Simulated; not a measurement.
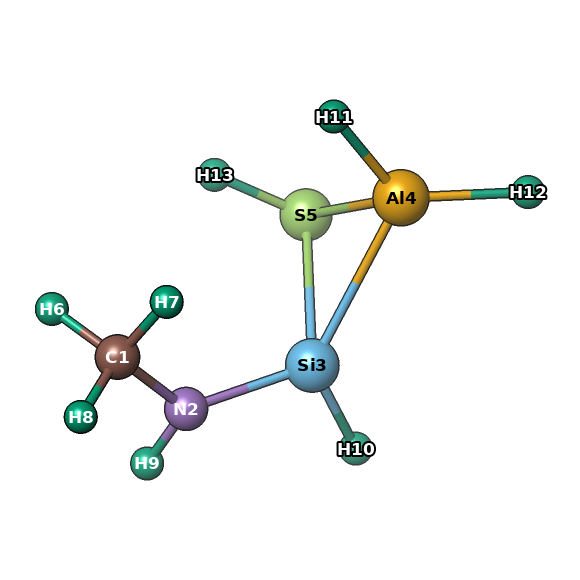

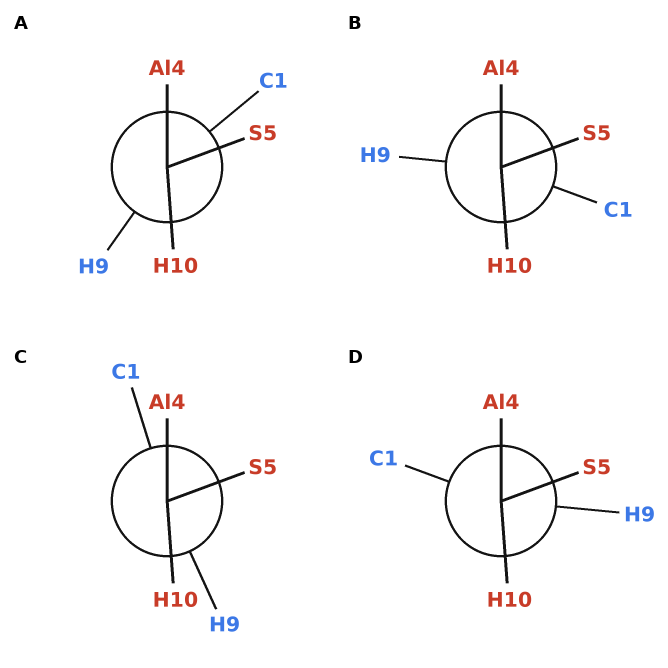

Depth is shown by fading: the farther an atom, the more it takes the colour of the background. Bonds that would overlap in a projection are set slightly apart. Computed geometry: PBE0-D4/def2-TZVP optimisation. No frequency run is at hand to confirm it as a minimum.

Which Newman projection shows the view along Si3–N2, with Si3 in front?

Answer. C. The torsion angle S5–Si3–N2–C1 is −80°, synclinal (gauche).

Timing: the PBE0-D4/def2-TZVP relaxation behind this (13 atoms in its input) took 63 s of wall time on 4 threads of Arm Neoverse V1. The host was shared, and the program was a development build.
